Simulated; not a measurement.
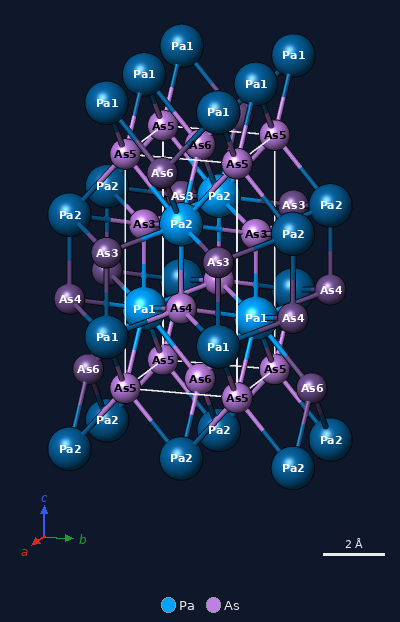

The starting structure (ball-and-stick view of the cell of the calculation, seen slightly off an axis; neighbours outside the cell are drawn fainter; atoms are numbered from 1 in the order of the input).

# Geometry relaxation of PaAs2 (part 1 of 3)

System: PaAs2 (6 atoms in the cell).
Method: DFT revPBE + D3(BJ)+U, scalar-relativistic, plane waves, PAW, Ueff = 3 eV on Pa f, spin-polarised.

It belongs to a series of runs on one base structure; here: volume × 0.98. Figures and captions count atoms from 1; the log counts them from 0 in places.

**The program's output**
```
Warning: crystal.symmetry: narrowed to the stabiliser of the occupation matrices — unitary ops 8 → 8, anti-unitary 8 → 0; lowered by the specified shells (site 0, l: f), (site 1, l: f); largest admitted image defect 2.8e-16, smallest excluded 5.6e-6 — at a rounding scale rather than a splitting's, so precision (not physics) most likely lowered the group: (i) a fixed point transcribed at too few decimals — re-emit the block at full precision (to 7 decimals or more, rounded to nearest) from a symmetrised source (a converged report's `n_mat` / `n_mat_spinor`) (of a frozen-density pass: in the run whose state it reads); (ii) an ideal-frame block (an integer orbital projector, an idealised texture) on a cell whose axes stand turned off the Cartesian frame, by the skew part of `crystal.lattice` components quoted to fewer than ~8 significant digits (a pasted vc-relax cell, a converted CIF) or by a rigid turn of the whole cell — no re-emission of the block helps: idealise the lattice (type its vectors, and each `position_ang` with them, on the ideal axes at full precision, or, with the positions in fractional coordinates, give it by lengths and angles where the standard orientation, in which the cell is then laid, is the block's frame; more digits alone cure only the first) (of a frozen-density pass: in the run whose state it reads); (iii) or the lowering is deliberate and this small, and then it is physics — the group the occupation matrices admit
Pa: projections on atomic orbitals take those of the free atom [Xe 4f14 5d10] 5f2 6s2 6p6 6d1 7s2, of charge +0.00 (hamiltonian.pseudopotentials.projection_atoms); the dataset's partial waves leave at most 6.5e-5 of an orbital's norm unspanned inside its sphere
As: projections on atomic orbitals take those of the free atom [Ar] 3d10 4s2 4p3, of charge +0.00 (hamiltonian.pseudopotentials.projection_atoms); the dataset's partial waves leave at most 1.7e-6 of an orbital's norm unspanned inside its sphere
hamiltonian.hubbard.sites[].starting_ns: atoms 0, 1 take their starting occupation matrices from start.occupation_matrices, whose run converged (SHA-256 )
band count auto-derived: 61, from the close of a first SCF at 52 (N_el = 86.0; filled up to band 43; 52 by the electrons, moments and atoms)
Engine: dft, aarch64-unknown-linux-gnu
Pseudopotentials: kind: paw
Pseudopotential: Pa, paw, valence charge 13, recommended cutoff 420 eV (normal), Pa.paw
Pseudopotential: As, paw, valence charge 15, recommended cutoff 420 eV (normal), As.paw
Functional definition: revPBE
  parameter kappa = 1.245
  parameter beta = 0.06672455060314922
  exchange = pbe_x(kappa = kappa, mu = beta*pi^2/3)
  correlation = pbe_c(beta = beta)
Crystal: 6 atoms, lattice volume = 124.251 Å³
Basis set: ecut = 420 eV, 2435 PW (Γ), exchange–correlation on 54×54×108 points (8 copies of the dense FFT grid, shifted against one another)
Bands: 52, of which v1, the nominal top of the filled ones, is band 43 counted from 1 (42 counted from 0)
Symmetry: 8 space group operations
Space group: P4mm (ITA 99), of the structure as read, at distance tolerance 5.0e-5 Å
Magnetic group: BNS 129.413 (UNI 1073), of the structure as read, at distance tolerance 5.0e-5 Å
k-points: 30 of 144 (time reversal used)
Non-local potential: Pa, projectors of the file, l = 0: 3, l = 1: 2, l = 2: 2, l = 3: 3
Non-local potential: As, projectors of the file, l = 0: 2, l = 1: 2, l = 2: 3, l = 3: 1
PAW form: soft (Blöchl's): semilocal exchange-correlation on the pseudo side does not see the compensation charge
PAW frozen core: Pa, regenerated for the run's functional, and the local potential with it (the file was generated under x = pbe(κ = 0.804, μ = 0.2195149727645171), c = pbe(β = 0.06672455060314922))
PAW frozen core: As, regenerated for the run's functional, and the local potential with it (the file was generated under x = pbe(κ = 0.804, μ = 0.2195149727645171), c = pbe(β = 0.06672455060314922))
PAW one-centre angular grid: Pa, 590 points (default); XC on 64 Gauss nodes
PAW one-centre angular grid: As, 590 points (default); XC on 64 Gauss nodes
Initial density: superposition of atomic densities (chi_scale 0.1, normalization cell, long waves kept (reshape's long-wave potential 0.08 eV rms))
Starting moments: Σ|m| = 0.1 μB on 2 of 6 sites
Starting magnetic order: antiferromagnet; an inversion exchanges its spin sublattices: spin-degenerate at every k-point
Initial wavefunctions: pseudopotential atomic-orbital guess
Functional: x = revpbe(κ = 1.245, μ = 0.2195149727645171), c = pbe(β = 0.06672455060314922)
SCF iter   1: F=—  HF=-46771.567937 eV  |F-HF|=—  |Δ(HF+E_count)|=         —  Δρ=2.63e-2 (↑2.63e-2 ↓2.63e-2)  dr2=6.04e0  dr2_m=4.22e-4  M=0.000 μB ∫|m|=0.034 μB  β_m=0.30  ethr=3.10e-3  ⟨swp⟩=5.3  Hψ=10830  notcnv=0
preconditioner: auto → Kerker (q_TF=auto, 2.566 Å⁻¹)  [metal: Δε(μ)=0.041 eV  Ē_g=10.359 eV  σ=0.050 eV  W_gap=0.41  n_scr=38 (ndim 8)  ℏωp=21.6 eV  f_vac=0.000  D(μ)=1.72/eV (n_scr^D=4)]
spin=Collinear: Kerker preconditioning applied to the charge; magnetization (m = ρ↑ − ρ↓) channel mixes plain (no charge-response kernel on spin).
SCF iter   2: F=—  HF=-46771.038452 eV  |F-HF|=—  |Δ(HF+E_count)|=   5.29e-1  Δρ=1.89e-2 (↑1.89e-2 ↓1.89e-2)  dr2=3.67e0  dr2_m=2.33e-4  M=0.000 μB ∫|m|=0.029 μB  β_m=0.30  ethr=3.10e-3  ⟨swp⟩=2.8  Hψ=4104  notcnv=0  defer=172
SCF iter   3: F=—  HF=-46770.361523 eV  |F-HF|=—  |Δ(HF+E_count)|=   6.77e-1  Δρ=7.20e-3 (↑7.20e-3 ↓7.20e-3)  dr2=8.31e-1  dr2_m=1.01e-4  M=0.000 μB ∫|m|=0.028 μB  β_m=0.30  ethr=3.10e-3  ⟨swp⟩=3.8  Hψ=5147  notcnv=0  defer=168
SCF iter   4: F=—  HF=-46770.335721 eV  |F-HF|=—  |Δ(HF+E_count)|=   2.58e-2  Δρ=6.82e-3 (↑6.82e-3 ↓6.82e-3)  dr2=3.92e-1  dr2_m=9.83e-5  M=0.000 μB ∫|m|=0.019 μB  β_m=0.30  ethr=9.67e-4  ⟨swp⟩=3.4  Hψ=6845  notcnv=0  defer=132
SCF iter   5: F=—  HF=-46770.279866 eV  |F-HF|=—  |Δ(HF+E_count)|=   5.59e-2  Δρ=1.89e-3 (↑1.89e-3 ↓1.89e-3)  dr2=2.38e-2  dr2_m=4.67e-5  M=0.000 μB ∫|m|=0.019 μB  β_m=0.30  ethr=4.55e-4  ⟨swp⟩=3.4  Hψ=5148  notcnv=0  defer=132
SCF iter   6: F=—  HF=-46770.275823 eV  |F-HF|=—  |Δ(HF+E_count)|=   4.04e-3  Δρ=6.11e-4 (↑6.11e-4 ↓6.11e-4)  dr2=2.96e-3  dr2_m=3.21e-5  M=0.000 μB ∫|m|=0.016 μB  β_m=0.30  ethr=2.77e-5  ⟨swp⟩=2.2  Hψ=5517  notcnv=0  defer=132
SCF iter   7: F=—  HF=-46770.275545 eV  |F-HF|=—  |Δ(HF+E_count)|=   2.77e-4  Δρ=4.63e-4 (↑4.63e-4 ↓4.63e-4)  dr2=8.70e-4  dr2_m=2.17e-5  M=0.000 μB ∫|m|=0.013 μB  β_m=0.30  ethr=3.44e-6  ⟨swp⟩=2.0  Hψ=4878  notcnv=0  defer=132
Mixer restart at iter 7: flushing history
SCF iter   8: F=—  HF=-46770.275390 eV  |F-HF|=—  |Δ(HF+E_count)|=         —  Δρ=1.82e-4 (↑1.82e-4 ↓1.82e-4)  dr2=1.04e-4  dr2_m=1.19e-5  M=0.000 μB ∫|m|=0.013 μB  β_m=0.30  ethr=1.01e-6  ⟨swp⟩=2.0  Hψ=5570  notcnv=0  defer=132
Mixer restart at iter 8: flushing history
spin-set hold released at iteration 8 (site moments contracting): the magnetisation degrees of freedom join the quasi-Newton model from the next iteration; the mixer history was flushed
SCF iter   9: F=—  HF=-46770.275269 eV  |F-HF|=—  |Δ(HF+E_count)|=   1.21e-4  Δρ=1.41e-4 (↑1.41e-4 ↓1.41e-4)  dr2=9.93e-5  dr2_m=6.68e-6  M=0.000 μB ∫|m|=0.012 μB  β_m=0.44  ethr=1.22e-7  ⟨swp⟩=2.0  Hψ=4854  notcnv=0  defer=132
SCF iter  10: F=—  HF=-46770.275282 eV  |F-HF|=—  |Δ(HF+E_count)|=   1.23e-5  Δρ=7.52e-5 (↑7.52e-5 ↓7.51e-5)  dr2=3.69e-5  dr2_m=1.68e-6  M=0.000 μB ∫|m|=0.010 μB  β_m=0.65  ethr=1.15e-7  ⟨swp⟩=2.0  Hψ=4978  notcnv=0  defer=132
SCF iter  11: F=—  HF=-46770.275289 eV  |F-HF|=—  |Δ(HF+E_count)|=   7.67e-6  Δρ=2.27e-5 (↑2.24e-5 ↓2.27e-5)  dr2=3.50e-6  dr2_m=2.21e-7  M=0.000 μB ∫|m|=0.008 μB  β_m=0.83  ethr=4.29e-8  ⟨swp⟩=2.0  Hψ=3802  notcnv=0  defer=132
SCF iter  12: F=—  HF=-46770.275290 eV  |F-HF|=—  |Δ(HF+E_count)|=   9.00e-7  Δρ=1.25e-5 (↑1.25e-5 ↓9.89e-6)  dr2=4.98e-7  dr2_m=1.05e-7  M=0.000 μB ∫|m|=0.007 μB  β_m=0.89  ethr=4.07e-9  ⟨swp⟩=2.1  Hψ=3985  notcnv=0  defer=132
SCF iter  13: F=—  HF=-46770.275290 eV  |F-HF|=—  |Δ(HF+E_count)|=   1.71e-7  Δρ=1.21e-5 (↑5.80e-6 ↓1.21e-5)  dr2=3.53e-7  dr2_m=7.41e-8  M=0.000 μB ∫|m|=0.005 μB  β_m=0.89  ethr=5.79e-10  ⟨swp⟩=2.2  Hψ=5478  notcnv=0  defer=132
SCF iter  14: F=—  HF=-46770.275291 eV  |F-HF|=—  |Δ(HF+E_count)|=   9.58e-8  Δρ=1.14e-5 (↑1.14e-5 ↓2.91e-6)  dr2=3.55e-7  dr2_m=5.09e-8  M=0.000 μB ∫|m|=0.005 μB  β_m=0.95  ethr=4.11e-10  ⟨swp⟩=2.2  Hψ=5474  notcnv=0  defer=132
SCF iter  15: F=—  HF=-46770.275291 eV  |F-HF|=—  |Δ(HF+E_count)|=   1.29e-7  Δρ=1.04e-5 (↑2.26e-6 ↓1.04e-5)  dr2=3.87e-7  dr2_m=3.67e-8  M=0.000 μB ∫|m|=0.004 μB  β_m=0.93  ethr=4.11e-10  ⟨swp⟩=2.6  Hψ=5575  notcnv=0  defer=132
SCF iter  16: F=-46770.275291 eV  HF=-46770.275291 eV  |F-HF|=5.70e-8  |Δ(HF+E_count)|=   1.01e-7  Δρ=5.54e-6 (↑3.13e-6 ↓5.54e-6)  dr2=7.87e-8  dr2_m=1.54e-8  M=0.000 μB ∫|m|=0.003 μB  ethr=1.16e-10  ⟨swp⟩=9.5  Hψ=13021  notcnv=0
SCF 1, on 52 bands, converged in 16 iterations: F = -46770.275291 eV; the run's SCF on all bands comes behind
  greatest PAW one-centre occupation: 0.999 electrons in one spin orbital (limit 2), on the As atom at site 4 (counted from 0), in its partial waves of l = 2
Bands: 61, of which v1, the nominal top of the filled ones, is band 43 counted from 1 (42 counted from 0)
Initial density: handed on by an earlier stage of this run
Starting moments: Σ|m| = 0.1 μB on 2 of 6 sites; this step starts from the density that it was given
iter 1 solved again at ethr=6.82e-8 eV; its pass at ethr=3.10e-3 eV (dr2=5.87e-5 eV) is discarded
SCF iter   1: F=—  HF=-46770.275291 eV  |F-HF|=—  |Δ(HF+E_count)|=         —  Δρ=5.46e-6 (↑2.96e-6 ↓5.46e-6)  dr2=7.08e-8  dr2_m=1.54e-8  M=0.000 μB ∫|m|=0.003 μB  β_m=0.30  ethr=6.82e-8  ⟨swp⟩=3.4  Hψ=23204  notcnv=0
preconditioner: auto → Kerker (q_TF=auto, 2.566 Å⁻¹)  [metal: Δε(μ)=0.051 eV  Ē_g=10.724 eV  σ=0.050 eV  W_gap=0.43  n_scr=38 (ndim 8)  ℏωp=21.6 eV  f_vac=0.000  D(μ)=3.27/eV (n_scr^D=16)]
spin=Collinear: Kerker preconditioning applied to the charge; magnetization (m = ρ↑ − ρ↓) channel mixes plain (no charge-response kernel on spin).
iter 2 did not close the SCF: its close was put off for a magnetic moment that had not settled (scf_convergence_deferred on its scf_iter line)
SCF iter   2: F=-46770.275291 eV  HF=-46770.275291 eV  |F-HF|=1.24e-9  |Δ(HF+E_count)|=   3.88e-8  Δρ=3.95e-6 (↑3.95e-6 ↓3.92e-6)  dr2=2.01e-8  dr2_m=1.53e-8  M=0.000 μB ∫|m|=0.003 μB  β_m=0.64  ethr=8.23e-11  ⟨swp⟩=7.0  Hψ=13927  notcnv=0
iter 3 did not close the SCF: its close was put off for a magnetic moment that had not settled (scf_convergence_deferred on its scf_iter line)
SCF iter   3: F=-46770.275291 eV  HF=-46770.275291 eV  |F-HF|=1.05e-9  |Δ(HF+E_count)|=   1.91e-8  Δρ=4.33e-6 (↑2.81e-6 ↓4.33e-6)  dr2=1.38e-8  dr2_m=1.40e-8  M=0.000 μB ∫|m|=0.002 μB  β_m=0.82  ethr=2.34e-11  ⟨swp⟩=1.8  Hψ=10149  notcnv=0
iter 4 did not close the SCF: its close was put off for a magnetic moment that had not settled (scf_convergence_deferred on its scf_iter line)
SCF iter   4: F=-46770.275291 eV  HF=-46770.275291 eV  |F-HF|=5.25e-9  |Δ(HF+E_count)|=   2.90e-8  Δρ=3.27e-6 (↑3.27e-6 ↓2.87e-6)  dr2=2.08e-9  dr2_m=1.07e-8  M=0.000 μB ∫|m|=0.002 μB  β_m=0.91  ethr=1.60e-11  ⟨swp⟩=1.6  Hψ=10108  notcnv=0
iter 5 did not close the SCF: its close was put off for a magnetic moment that had not settled (scf_convergence_deferred on its scf_iter line)
SCF iter   5: F=-46770.275291 eV  HF=-46770.275291 eV  |F-HF|=1.35e-9  |Δ(HF+E_count)|=   4.04e-8  Δρ=2.35e-6 (↑1.92e-6 ↓2.35e-6)  dr2=3.31e-9  dr2_m=4.79e-9  M=0.000 μB ∫|m|=0.001 μB  β_m=0.96  ethr=2.42e-12  ⟨swp⟩=1.0  Hψ=10161  notcnv=0
iter 6 did not close the SCF: its close was put off for a magnetic moment that had not settled (scf_convergence_deferred on its scf_iter line)
SCF iter   6: F=-46770.275291 eV  HF=-46770.275291 eV  |F-HF|=8.59e-10  |Δ(HF+E_count)|=   2.26e-8  Δρ=1.25e-6 (↑1.25e-6 ↓9.75e-7)  dr2=2.66e-9  dr2_m=1.13e-9  M=0.000 μB ∫|m|=0.001 μB  β_m=0.98  ethr=2.42e-12  ⟨swp⟩=1.0  Hψ=10164  notcnv=0
SCF iter   7: F=-46770.275291 eV  HF=-46770.275291 eV  |F-HF|=1.03e-9  |Δ(HF+E_count)|=   6.67e-9  Δρ=3.73e-7 (↑3.60e-7 ↓3.73e-7)  dr2=1.58e-9  dr2_m=4.93e-11  M=0.000 μB ∫|m|=0.000 μB  ethr=2.42e-12  ⟨swp⟩=1.0  Hψ=10158  notcnv=0
WARN: the starting moments were not kept: the SCF closed with an absolute magnetisation of 1.3e-4 μB, where they sum to 0.1 μB in size (2 sites). That is at most 0.1 of that sum. Measured as dr2_m measures the in/out step, that magnetisation stands 2.4e-9 eV from none, at or under the dr2_threshold of 1.0e-7 eV: it is no larger than a step whose dr2_m would equal this threshold. The system may hold no moment; this SCF shows only that its start led to no more than that. This SCF took its magnetisation from the state that an earlier stage of the run handed on, and the starting moments (crystal.atoms[].spin, magnetization.per_species, magnetization.initial_magnetization, or on a non-collinear deck that types none of these the spinor_matrix: blocks that start its atoms; where the total moment is fixed, keep their sum and leave initial_magnetization as it is) reach it only through that state. Under a hybrid functional, moments that its semilocal warm-up loses can be held through it (magnetization.spin_locking: {lock_spins: true, release_at_the_exchange_loop: true}, refused in a deck that types no crystal.atoms[].spin or magnetization.per_species, and beside md: or magnetic_configurations:, beside output.atomic_orbital_hamiltonian at one k-point under exchange of full range, and beside output.current_voltage). To try another start, change the starting moments or, where the run itself opened from a saved state (the deck's checkpoint.read, a session's seed or a resume), run it without that state.
SCF 2 converged in 7 iterations: F = -46770.275291 eV  dr2 = 1.58e-9
relax step   1: F+E_penalty+E_count = -46770.27529086 eV  Δ(F+E_penalty+E_count) = +0.000e0 eV  max|allowed force component| = 4.361e-2 eV/Å  Δτ_max = 0.0000 Å  P = +2.572 GPa  Ω = 124.251 Å³  fix = [volume]  reactions: volume +2.572 GPa  (23 SCF iters, dr2 threshold 1.00e-7 eV, accepted)
Initial wavefunctions: those handed on with the density
iter 1 solved again at ethr=7.10e-6 eV; its pass at ethr=3.10e-3 eV (dr2=6.10e-3 eV) is discarded
SCF iter   1: F=—  HF=-46770.275940 eV  |F-HF|=—  |Δ(HF+E_count)|=         —  Δρ=7.22e-4 (↑7.22e-4 ↓7.22e-4)  dr2=6.14e-3  dr2_m=1.39e-7  M=0.000 μB ∫|m|=0.000 μB  β_m=0.30  ethr=7.10e-6  ⟨swp⟩=2.0  Hψ=14102  notcnv=0
preconditioner: auto → Kerker (q_TF=auto, 2.566 Å⁻¹)  [metal: Δε(μ)=0.013 eV  Ē_g=10.700 eV  σ=0.050 eV  W_gap=0.14  n_scr=38 (ndim 8)  ℏωp=21.6 eV  f_vac=0.000  D(μ)=2.87/eV (n_scr^D=16)]
spin=Collinear: Kerker preconditioning applied to the charge; magnetization (m = ρ↑ − ρ↓) channel mixes plain (no charge-response kernel on spin).
SCF iter   2: F=—  HF=-46770.275474 eV  |F-HF|=—  |Δ(HF+E_count)|=   4.66e-4  Δρ=5.25e-4 (↑5.25e-4 ↓5.25e-4)  dr2=3.70e-3  dr2_m=7.92e-8  M=0.000 μB ∫|m|=0.000 μB  β_m=0.65  ethr=7.10e-6  ⟨swp⟩=1.0  Hψ=3660  notcnv=0
SCF iter   3: F=—  HF=-46770.274812 eV  |F-HF|=—  |Δ(HF+E_count)|=   6.62e-4  Δρ=8.91e-5 (↑8.91e-5 ↓8.91e-5)  dr2=3.23e-4  dr2_m=9.59e-10  M=0.000 μB ∫|m|=0.000 μB  β_m=0.63  ethr=4.30e-6  ⟨swp⟩=2.0  Hψ=4193  notcnv=0
SCF iter   4: F=—  HF=-46770.274776 eV  |F-HF|=—  |Δ(HF+E_count)|=   3.60e-5  Δρ=6.44e-5 (↑6.44e-5 ↓6.44e-5)  dr2=4.21e-5  dr2_m=2.28e-10  M=0.000 μB ∫|m|=0.000 μB  β_m=0.81  ethr=3.76e-7  ⟨swp⟩=2.0  Hψ=4208  notcnv=0
SCF iter   5: F=—  HF=-46770.274771 eV  |F-HF|=—  |Δ(HF+E_count)|=   5.06e-6  Δρ=1.75e-5 (↑1.75e-5 ↓1.75e-5)  dr2=5.37e-6  dr2_m=1.03e-11  M=0.000 μB ∫|m|=0.000 μB  β_m=0.74  ethr=4.89e-8  ⟨swp⟩=2.2  Hψ=5910  notcnv=0
SCF iter   6: F=—  HF=-46770.274769 eV  |F-HF|=—  |Δ(HF+E_count)|=   1.44e-6  Δρ=8.79e-6 (↑8.79e-6 ↓8.79e-6)  dr2=6.82e-7  dr2_m=4.14e-12  M=0.000 μB ∫|m|=0.000 μB  β_m=0.87  ethr=6.24e-9  ⟨swp⟩=2.0  Hψ=6050  notcnv=0
SCF iter   7: F=—  HF=-46770.274770 eV  |F-HF|=—  |Δ(HF+E_count)|=   8.09e-8  Δρ=5.42e-6 (↑5.42e-6 ↓5.42e-6)  dr2=3.85e-7  dr2_m=6.22e-13  M=0.000 μB ∫|m|=0.000 μB  β_m=0.87  ethr=1.38e-10  ⟨swp⟩=5.2  Hψ=12374  notcnv=0
Mixer restart at iter 7: flushing history
SCF iter   8: F=—  HF=-46770.274773 eV  |F-HF|=—  |Δ(HF+E_count)|=         —  Δρ=5.35e-6 (↑5.33e-6 ↓5.35e-6)  dr2=3.40e-7  dr2_m=6.73e-13  M=0.000 μB ∫|m|=0.000 μB  β_m=0.87  ethr=4.48e-10  ⟨swp⟩=1.1  Hψ=3664  notcnv=0
SCF iter   9: F=—  HF=-46770.274827 eV  |F-HF|=—  |Δ(HF+E_count)|=   5.38e-5  Δρ=3.02e-5 (↑3.02e-5 ↓3.01e-5)  dr2=6.31e-6  dr2_m=2.53e-11  M=0.000 μB ∫|m|=0.000 μB  β_m=0.93  ethr=3.95e-10  ⟨swp⟩=2.0  Hψ=6141  notcnv=0
SCF iter  10: F=—  HF=-46770.274836 eV  |F-HF|=—  |Δ(HF+E_count)|=   8.58e-6  Δρ=2.81e-5 (↑2.79e-5 ↓2.81e-5)  dr2=1.13e-5  dr2_m=2.44e-11  M=0.000 μB ∫|m|=0.000 μB  β_m=0.87  ethr=3.95e-10  ⟨swp⟩=2.2  Hψ=6291  notcnv=0
SCF iter  11: F=—  HF=-46770.274836 eV  |F-HF|=—  |Δ(HF+E_count)|=   5.12e-8  Δρ=1.67e-5 (↑1.67e-5 ↓1.65e-5)  dr2=4.44e-6  dr2_m=2.17e-11  M=0.000 μB ∫|m|=0.000 μB  β_m=0.81  ethr=3.95e-10  ⟨swp⟩=2.0  Hψ=6258  notcnv=0
SCF iter  12: F=—  HF=-46770.274836 eV  |F-HF|=—  |Δ(HF+E_count)|=   1.88e-7  Δρ=4.31e-6 (↑4.16e-6 ↓4.31e-6)  dr2=3.62e-7  dr2_m=1.64e-11  M=0.000 μB ∫|m|=0.000 μB  β_m=0.80  ethr=3.95e-10  ⟨swp⟩=2.0  Hψ=6252  notcnv=0
SCF iter  13: F=-46770.274835 eV  HF=-46770.274836 eV  |F-HF|=7.76e-8  |Δ(HF+E_count)|=   2.79e-8  Δρ=1.87e-6 (↑1.80e-6 ↓1.87e-6)  dr2=8.42e-8  dr2_m=1.28e-11  M=0.000 μB ∫|m|=0.000 μB  ethr=1.38e-10  ⟨swp⟩=2.0  Hψ=12269  notcnv=0
the starting moments were not kept: the SCF closed with an absolute magnetisation of 5.6e-5 μB, where they sum to 0.1 μB in size (2 sites). That is at most 0.1 of that sum. Measured as dr2_m measures the in/out step, that magnetisation stands 4.6e-10 eV from none, at or under the dr2_threshold of 1.2e-7 eV: it is no larger than a step whose dr2_m would equal this threshold.
SCF 3 converged in 13 iterations: F = -46770.274835 eV  dr2 = 8.42e-8
[... from here on the iterations of each SCF are left out, up to the last one ...]
```

Run time: the run behind this (6 atoms in its input) took 66 s on 8 threads of Arm Neoverse V1, with a peak memory of 0.94 GiB. Launch command: `dft run input.yaml --threads 8 --pin off --max-ram 12288MiB --backend cpu --events-out ev --progress --plain --runs-dir out`. The host was shared, and the program was a development build.
